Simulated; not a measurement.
## Ca3GeS (model cell, started as antiperovskite), mode at Γ of 40.1i cm⁻¹, pattern of space group no. 46: energy from the parent against largest atomic shift, fitted and tested on a withheld row

System: Ca3GeS (model cell, started as antiperovskite), mode at Γ of 40.1i cm⁻¹, pattern of space group no. 46, 2 Ge, 2 S and 6 Ca in the cell. Cell as run: a = 7.344, b = 7.344, c = 7.344 Å, angles 121.1, 88.1, 121.1°, 10 atoms. From the study “Ca3GeS in Imma, a phase reached by a soft mode: following an unstable mode”.

Method: DFT PBEsol, scalar-relativistic, plane waves, PAW; PAW set soft_1. Settings shared by all rows: cutoff 420 eV, 6×6×6 k-mesh. Each path keeps the symmetry of its pattern, so a lower phase may lie along a pattern not tried. The starting cell was built on a prototype and not taken from a measurement, so the phase need not exist.

The table, with one value held back:

```
largest atomic shift (Å)  energy from the parent (meV/atom)
                       0                               0.00
                    0.04                              -0.06
                    0.08                              -0.22
                    0.14                                  ?
                    0.22                              -1.34
                    0.32                              -1.85
                    0.45                               0.13
                     0.6                              11.77
```

**Question.** Fit the rows given and predict the energy from the parent at largest atomic shift = 0.14 Å.

**Law.** Measured from the parent, where it is zero, the energy is expanded in even powers of the amplitude, as for a mode whose two signs are alike. In symbols, E = c2 u² + c4 u⁴ + c6 u⁶, with energy from the parent in meV/atom.

**Fit.** Least squares on 6 rows gives c2 = -35.9068, c4 = 167.558 and c6 = 63.8909.

```
largest atomic shift (Å)  computed     fit  computed − fit
                    0.04     -0.06  -0.057          -0.003
                    0.08     -0.22  -0.223           0.003
                    0.22     -1.34  -1.338          -0.002
                    0.32     -1.85  -1.851           0.001
                    0.45      0.13   0.130           0.000
                     0.6     11.77  11.770           0.000
```

The quadratic term is negative, so the parent is unstable along this mode; the fit's minimum lies at u = 0.318 Å, 1.85 meV/atom down.

**Prediction.** At largest atomic shift = 0.14 Å the law predicts -0.639 meV/atom. The computed value is -0.64 meV/atom, within one unit of its last digit of the prediction. The row lies between fitted rows, so this is an interpolation. The miss is of the size of the rounding of the printed values.

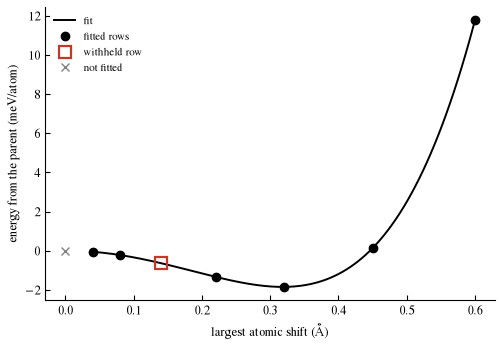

The rows, the fitted law and the withheld row.

Wall times in the study that this comes from, which may hold more runs than are used here (PBEsol, Ca3GeS, cutoff 420 eV), all on 4 threads of Arm Neoverse V1, shared host:

| run | atoms | k-mesh | q-mesh | runs | wall time |
| --- | --- | --- | --- | --- | --- |
| SCF | 5 | 4×4×4 | – | 1 | 1.5 s |
| cell relaxation | 5 | 6×6×6 | – | 1 | 14 s |
| cell relaxation | 5 | 8×8×8 | – | 2 | 7.1 to 7.4 s each |
| DFPT phonons | 5 | 8×8×8 | – | 1 | 79 s |
| DFPT phonons | 5 | 8×8×8 | 2×2×2 | 1 | 5.9 min |
| SCF | 10 | 8×6×6 | – | 8 | 16 to 22 s each |
| cell relaxation | 10 | 8×6×6 | – | 1 | 1.7 min |
| cell relaxation | 10 | 4×4×6 | – | 1 | 32 s |
| DFPT phonons | 10 | 4×4×6 | – | 1 | 7.1 min |
| SCF | 10 | 8×8×8 | – | 27 | 9.4 to 71 s each |
| cell relaxation | 10 | 8×8×8 | – | 2 | 1.7 to 4.4 min each |
| cell relaxation | 10 | 6×6×6 | – | 2 | 30 to 31 s each |
| DFPT phonons | 10 | 6×6×6 | – | 2 | 13 to 28 min each |
| SCF | 10 | 6×6×6 | – | 9 | 15 to 24 s each |

[Logs are printed without paths, hosts, clocks, repeated set-up lines and the standing remarks that a program may print on its own settings, such as how far it seeks lower states.]

[Hosts, paths, dates, database ids (printed as entryN), source tags and the programs' standing remarks are cut or masked in the printed files.]
